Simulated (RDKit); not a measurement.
**C5H8O (SMILES C=CCC1CO1) at 3 levels**

Wanted: a comparison of 3 runs (MMFF94, UFF, extended Hückel) of C5H8O. 

The calculation is run with RDKit 2026.09.1.

2 further runs of the same task are left out: 2 set aside as unsound or not needed.

## (1) The structure to begin with

C5H8O has 14 atoms, charge 0, and is taken as a singlet. As SMILES, `C=CCC1CO1`. The shape is that of a PBE0-D4/def2-TZVP optimisation. This is one conformer, not always the lowest.

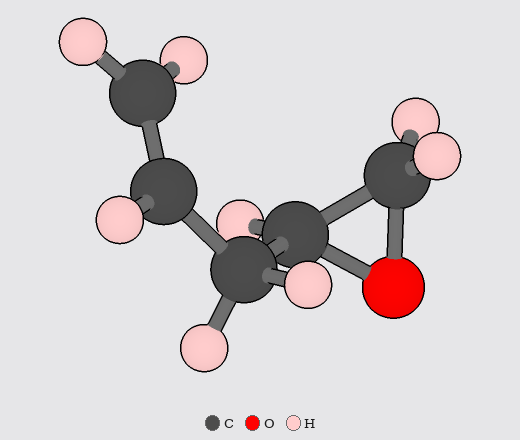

Viewed from a chosen angle; carbon dark grey, oxygen red, hydrogen pink.

## (2) A single-point energy at MMFF94 (run 1)

mol.xyz reads:

```xyz
14

C     -1.874200    -0.039900     0.649600
C     -0.766100     0.144200     1.354300
C      0.633800     0.000000     0.850300
C      0.746800    -0.535300    -0.544000
C      0.819900     0.347000    -1.703400
O      1.978800    -0.303000    -1.207900
H     -1.852400    -0.322500    -0.397200
H     -2.851000     0.090100     1.100100
H     -0.853200     0.430500     2.400100
H      1.193000    -0.655000     1.530400
H      1.144400     0.969700     0.895100
H      0.347100    -1.537100    -0.698000
H      0.788600     1.423300    -1.548400
H      0.470800     0.001800    -2.673400
```

ff.py reads:

```python
# MMFF94 energy with RDKit
import json
import numpy as np
from rdkit import Chem
from rdkit.Chem import AllChem
from rdkit.Chem import rdDetermineBonds

mol = Chem.MolFromXYZFile("mol.xyz")
rdDetermineBonds.DetermineBonds(mol, charge=0)
print("perceived SMILES:", Chem.MolToSmiles(Chem.RemoveHs(mol)))
symbols = [a.GetSymbol() for a in mol.GetAtoms()]
start = mol.GetConformer().GetPositions().copy()

props = AllChem.MMFFGetMoleculeProperties(mol, mmffVariant="MMFF94")
ff = AllChem.MMFFGetMoleculeForceField(mol, props)
e = ff.CalcEnergy()
g = np.array(ff.CalcGrad()).reshape(-1, 3)
print(f"MMFF94 energy {e:.5f} kcal/mol, gradient norm {np.linalg.norm(g):.4f} kcal/mol/angstrom")
print("atom  type  charge   gradient")
for i, a in enumerate(symbols):
    print(f"{a:<2}{i + 1:<3} {props.GetMMFFAtomType(i):4d} {props.GetMMFFPartialCharge(i):8.4f}  " + " ".join(f"{c:9.4f}" for c in g[i]))
names = ["Bond", "Angle", "StretchBend", "Oop", "Torsion", "VdW", "Ele"]
terms = []
for name in names:
    for other in names:
        getattr(props, f"SetMMFF{other}Term")(other == name)
    terms.append(AllChem.MMFFGetMoleculeForceField(mol, props).CalcEnergy())
    print(f"{name:<12} {terms[-1]:11.5f} kcal/mol")
json.dump(dict(symbols=symbols, start=start.tolist(), energy=e, gradient=g.tolist(), charges_other=[props.GetMMFFPartialCharge(i) for i in range(len(symbols))], atom_types=[str(props.GetMMFFAtomType(i)) for i in range(len(symbols))], energy_term_names=names, energy_terms=terms), open("results.json", "w"))
```

Started as:

```bash
python ff.py
```

The program printed:

```text
perceived SMILES: C=CC[C@H]1CO1
MMFF94 energy 20.69339 kcal/mol, gradient norm 69.9753 kcal/mol/angstrom
atom  type  charge   gradient
C 1      2  -0.3000    16.2727    2.4994    8.6958
C 2      2  -0.2882   -11.9974   -5.6154  -14.1869
C 3      1   0.2332    -8.3320    1.5986    8.2562
C 4     22  -0.0470     6.8036   36.3251  -11.9291
C 5     22  -0.0520     2.2892  -29.2308   28.5778
O 6      6  -0.2960   -23.7862   -0.3181   -5.5008
H 7      5   0.1500     2.4974   -0.1019    0.2768
H 8      5   0.1500     1.4954   -0.2968   -1.3429
H 9      5   0.1500     0.7105   -0.3768   -0.5611
H 10     5   0.0000     2.0606    2.0599    1.1795
H 11     5   0.0000     2.9893   -1.9755   -3.1657
H 12     5   0.1000     2.9692   -4.5510  -10.1585
H 13     5   0.1000     3.8881    3.1787    4.1420
H 14     5   0.1000     2.1396   -3.1954   -4.2831
Bond             0.87048 kcal/mol
Angle            2.09094 kcal/mol
StretchBend      0.09585 kcal/mol
Oop              0.00003 kcal/mol
Torsion         -0.29681 kcal/mol
VdW              4.59535 kcal/mol
Ele             13.33755 kcal/mol
```

Wall time 0.16 s (1 thread of Arm Neoverse V2, shared host).

## (3) A single-point energy at UFF (run 2)

mol.sdf reads:

```

     RDKit          3D

 14 14  0  0  0  0  0  0  0  0999 V2000
   -1.8742   -0.0399    0.6496 C   0  0  0  0  0  0  0  0  0  0  0  0
   -0.7661    0.1442    1.3543 C   0  0  0  0  0  0  0  0  0  0  0  0
    0.6338    0.0000    0.8503 C   0  0  0  0  0  0  0  0  0  0  0  0
    0.7468   -0.5353   -0.5440 C   0  0  1  0  0  0  0  0  0  0  0  0
    0.8199    0.3470   -1.7034 C   0  0  0  0  0  0  0  0  0  0  0  0
    1.9788   -0.3030   -1.2079 O   0  0  0  0  0  0  0  0  0  0  0  0
   -1.8524   -0.3225   -0.3972 H   0  0  0  0  0  0  0  0  0  0  0  0
   -2.8510    0.0901    1.1001 H   0  0  0  0  0  0  0  0  0  0  0  0
   -0.8532    0.4305    2.4001 H   0  0  0  0  0  0  0  0  0  0  0  0
    1.1930   -0.6550    1.5304 H   0  0  0  0  0  0  0  0  0  0  0  0
    1.1444    0.9697    0.8951 H   0  0  0  0  0  0  0  0  0  0  0  0
    0.3471   -1.5371   -0.6980 H   0  0  0  0  0  0  0  0  0  0  0  0
    0.7886    1.4233   -1.5484 H   0  0  0  0  0  0  0  0  0  0  0  0
    0.4708    0.0018   -2.6734 H   0  0  0  0  0  0  0  0  0  0  0  0
  2  1  2  0
  3  2  1  0
  4  3  1  0
  5  4  1  0
  6  5  1  0
  6  4  1  0
  7  1  1  0
  8  1  1  0
  9  2  1  0
 10  3  1  0
 11  3  1  0
  4 12  1  6
 13  5  1  0
 14  5  1  0
M  END
$$$$
```

job.py reads:

```python
# UFF energy with RDKit
import json
import numpy as np
from rdkit import Chem
from rdkit.Chem import AllChem

m = Chem.MolFromMolFile("mol.sdf", removeHs=False)
symbols = [a.GetSymbol() for a in m.GetAtoms()]
start = m.GetConformer().GetPositions().copy()

ff = AllChem.UFFGetMoleculeForceField(m)
e = ff.CalcEnergy()
g = np.array(ff.CalcGrad()).reshape(-1, 3)
print(f"UFF energy {e:.5f} kcal/mol, gradient norm {np.linalg.norm(g):.4f} kcal/mol/angstrom")
json.dump(dict(symbols=symbols, start=start.tolist(), energy=e, gradient=g.tolist()), open("results.json", "w"))
```

Started as:

```bash
python job.py
```

The program printed:

```text
UFF energy 346.45135 kcal/mol, gradient norm 87.1926 kcal/mol/angstrom
```

It took 0.16 s on 1 thread of Arm Neoverse V2, shared host.

## (4) Energy and one-electron properties at extended Hückel (run 3)

mol.xyz is that of step 2.

run.py reads:

```python
# eht eht with RDKit
import json
import numpy as np
from rdkit import Chem
from rdkit.Chem import AllChem
from rdkit.Chem import rdDetermineBonds
from rdkit.Chem import rdEHTTools

m = Chem.MolFromXYZFile("mol.xyz")
symbols = [a.GetSymbol() for a in m.GetAtoms()]
start = m.GetConformer().GetPositions().copy()

ok, res = rdEHTTools.RunMol(m, keepOverlapAndHamiltonianMatrices=True)
if not ok:
    raise RuntimeError("the extended Hueckel run failed")
eps = np.array(res.GetOrbitalEnergies())
nel = res.numElectrons
homo = (nel + 1) // 2 - 1
print(f"{res.numOrbitals} orbitals, {nel} valence electrons, sum of one-electron energies {res.totalEnergy:.4f} eV")
for i in range(max(0, homo - 3), min(len(eps), homo + 6)):
    print(f"{i + 1:4d} {eps[i]:10.4f} eV", "(HOMO)" if i == homo else "(LUMO)" if i == homo + 1 else "")
q = np.array(res.GetAtomicCharges())
print("Mulliken charges:", " ".join(f"{a}{i + 1}={c:+.3f}" for i, (a, c) in enumerate(zip(symbols, q))))
op = res.GetReducedOverlapPopulationMatrix()
pairs = [(k, i, op[i * (i + 1) // 2 + k]) for i in range(len(symbols)) for k in range(i) if abs(op[i * (i + 1) // 2 + k]) > 0.1]
print("reduced overlap populations above 0.1")
for k, i, p in pairs:
    print(f"  {symbols[k]}{k + 1}-{symbols[i]}{i + 1} {p:7.3f}")
json.dump(dict(symbols=symbols, start=start.tolist(), energy=res.totalEnergy * 23.060548, homo=eps[homo], lumo=eps[homo + 1] if homo + 1 < len(eps) else None, orbital_energies=eps.round(4).tolist(), charges_mulliken=q.tolist(), bond_orders=[[k + 1, i + 1, round(p, 4)] for k, i, p in pairs], nel=nel), open("results.json", "w"))
```

Started as:

```bash
python run.py
```

The program printed:

```text
32 orbitals, 34 valence electrons, sum of one-electron energies -625.0081 eV
  14   -14.0045 eV
  15   -13.5892 eV
  16   -13.1303 eV
  17   -12.9443 eV (HOMO)
  18    -7.9067 eV (LUMO)
  19    -5.5364 eV
  20     2.6274 eV
  21     3.1631 eV
  22     4.7109 eV
Mulliken charges: C1=-0.179 C2=+0.035 C3=-0.006 C4=+0.503 C5=+0.409 O6=-0.982 H7=+0.043 H8=+0.040 H9=+0.028 H10=+0.023 H11=+0.026 H12=+0.012 H13=+0.023 H14=+0.024
reduced overlap populations above 0.1
  C1-C2   1.314
  C2-C3   0.794
  C3-C4   0.801
  C4-C5   0.663
  C4-O6   0.458
  C5-O6   0.462
  C1-H7   0.793
  C1-H8   0.792
  C2-H9   0.796
  C3-H10   0.777
  C3-H11   0.778
  C4-H12   0.803
  C5-H13   0.797
  C5-H14   0.796
```

It took 0.16 s on 1 thread of Arm Neoverse V2, shared host.

Atomic charges (e):

```csv
atom,Mulliken
C1,-0.179
C2,+0.035
C3,-0.006
C4,+0.503
C5,+0.409
O6,-0.982
H7,+0.043
H8,+0.040
H9,+0.028
H10,+0.023
H11,+0.026
H12,+0.012
H13,+0.023
H14,+0.024
```

## (5) The series

```csv
run,level,task,energy (Eh),largest force (eV/Å),wall time
1,MMFF94,energy,0.032977,1.775,0.16 s
2,UFF,energy,0.552105,2.109,0.16 s
3,extended Hückel,properties,-22.968625,–,0.16 s
```

## (6) Outcome

```
                      quantity         value
run 3: sum of orbital energies  -22.96862 Eh
            run 3: HOMO energy     -12.94 eV
            run 3: LUMO energy      -7.91 eV
          run 3: HOMO–LUMO gap       5.04 eV
```

**Reading.** Force-field and semi-empirical energies have zeros of their own, so their totals don't compare. All runs together took 0.48 s, the longest 0.16 s.
